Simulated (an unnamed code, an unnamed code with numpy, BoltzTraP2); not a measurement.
# LuGaP2 (invented, CuAu-ordered zincblende type): |S| of electrons against n = N_ionised, fitted and tested on a withheld row

System: LuGaP2 (invented, CuAu-ordered zincblende type), 1 Ga, 1 Lu and 2 P in the cell, space group P-4m2. Cell as run: a = 4.014, b = 4.014, c = 6.004 Å, angles 90.0, 90.0, 90.0°, 4 atoms. From the study “What limits the mobility in LuGaP2 (invented, CuAu-ordered zincblende type)”.

Method: DFT PBEsol, scalar-relativistic, plane waves, PAW (unnamed code). Settings shared by all rows: cutoff 420 eV. The relaxation-time mobilities include in-scattering, computed again from the inputs after a first pass without it. The continuum model cannot tell whether a carrier traps itself on a few atoms, as holes do in many halides and oxides. Two models stand side by side: the polaron model dresses the carrier and counts polar modes alone, while the relaxation-time model keeps the bare mass and adds acoustic and impurity scattering, so their mobilities need not agree. Hellwarth's formula also reads low where kT is well under the phonon energy, by about 3kT/2ħω. These are closed-form models on parabolic, isotropic bands, good for trends.

Parabolic valleys; elastic rates added, polar scattering with in-scattering (Rode's ladder).

The table, with one value held back:

| n = N_ionised (cm⁻³) | \|S\| of electrons (μV/K) |
| --- | --- |
| 1.000e15 | 938 |
| 1.000e16 | 741 |
| 1.000e17 | ? |
| 1.000e18 | 375 |
| 1.000e19 | 208 |
| 1.000e20 | 74 |

Q: Fit the rows given and predict the |S| of electrons at n = N_ionised = 1.000e17 cm⁻³.

**Law.** For a non-degenerate semiconductor the Seebeck coefficient moves by (k/e) ln 10 = 198 μV/K for each decade of carriers, a straight line in log10 n. Only rows with |S| over 200 μV/K (a picked bound, near the onset of degeneracy) and past any maximum of |S| are used. In symbols, S = c0 + c1 log10 n, with |S| of electrons in μV/K.

**Fit.** Least squares on 4 rows: the means are 17 for log10 n and 565.5 for the value; the sums about the means are Sxx = 10 and Sxy = -1826. So c1 = Sxy/Sxx = -182.6 and c0 = 565.5 − c1 × 17 = 3669.7.

| n = N_ionised (cm⁻³) | log10 n | computed | fit | computed − fit |
| --- | --- | --- | --- | --- |
| 1.000e15 | 15 | 938 | 930.7 | 7.3 |
| 1.000e16 | 16 | 741 | 748.1 | -7.1 |
| 1.000e18 | 18 | 375 | 382.9 | -7.9 |
| 1.000e19 | 19 | 208 | 200.3 | 7.7 |

The slope is -183 μV/K a decade, 92 % of the non-degenerate 198.

**Prediction.** At n = N_ionised = 1.000e17 cm⁻³, log10 n = 17, so the law predicts 565.5 μV/K. The computed value is 551 μV/K, 14.5 below the prediction (2.6 % of it). The row lies between fitted rows, so this is an interpolation. The miss is 1.9 times the rms residual of the fit, 7.5.

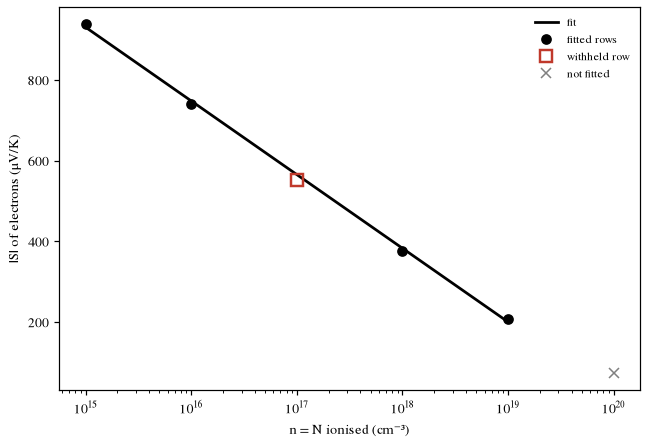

The rows, the fitted law and the withheld row.

Wall times in the study that this comes from, which may hold more runs than are used here (PBEsol, LuGaP2, 4 atoms), all on 2 threads of AMD EPYC 9R45 (Zen 5), shared host:

| program | run | k-mesh | cutoff | dense mesh | runs | wall time |
| --- | --- | --- | --- | --- | --- | --- |
| unnamed code | SCF | 4×4×4 | 420 eV | – | 1 | 1.2 s |
| unnamed code | cell relaxation | 6×6×4 | 420 eV | – | 1 | 8.7 s |
| unnamed code | cell relaxation | 10×10×6 | 420 eV | – | 3 | 15 to 34 s each |
| unnamed code | SCF, dense-mesh levels and bands, from a saved state | 10×10×6 | 420 eV | 14×14×10 | 1 | 12 s |
| unnamed code | SCF and states at listed k-points, from a saved state | 10×10×6 | 420 eV | – | 1 | 12 s |
| BoltzTraP2 | BoltzTraP2 interpolation and integration | – | – | 14×14×10 | 1 | 2.9 s |
| unnamed code | relaxation of atoms and states at listed k-points | 8×8×6 | 420 eV | – | 6 | 9 to 24 s each |
| unnamed code | SCF | 8×8×6 | 420 eV | – | 1 | 3 s |
| unnamed code | DFPT phonons | 10×10×6 | 420 eV | – | 1 | 2.9 min |

[Hosts, paths, dates, database ids (printed as entryN), source tags and the programs' standing remarks are cut or masked in the printed files.]
